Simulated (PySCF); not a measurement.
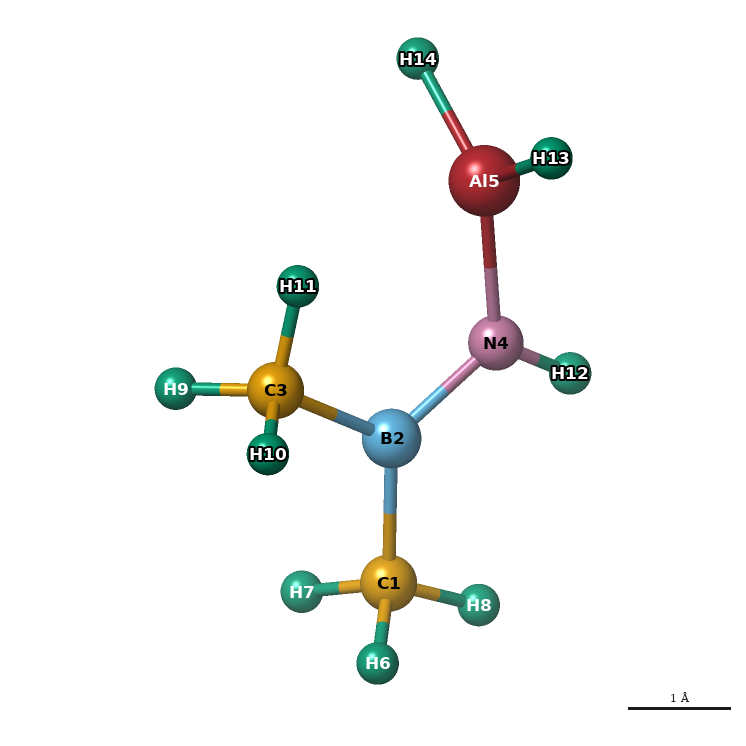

The view is orthographic, and the bar gives the scale. The geometry was computed by an optimisation with GFN2-xTB. No frequency run is at hand to confirm it as a minimum.

Reconstruct the coordinates (Å) as seen: x to the right, y up, z towards the viewer, origin at the mean of the atomic positions.

```xyz
14
C2H9AlBN
C   -0.02  -1.87  -0.90
B    0.00  -0.44  -0.21
C   -1.14   0.03   0.79
N    1.03   0.50  -0.43
Al   0.92   2.10   0.41
H   -0.13  -2.66  -0.16
H   -0.88  -1.95  -1.56
H    0.87  -2.08  -1.49
H   -2.12   0.05   0.32
H   -1.22  -0.59   1.67
H   -0.92   1.06   1.13
H    1.77   0.20  -1.07
H    1.58   2.33   1.79
H    0.26   3.31  -0.29
```

Time and hardware: the TDDFT CAM-B3LYP/def2-SVPD run behind this (14 atoms in its input) took 43 s of wall time on one thread of Arm Neoverse N1, with a peak memory of 0.76 GiB. The host was shared with other jobs.
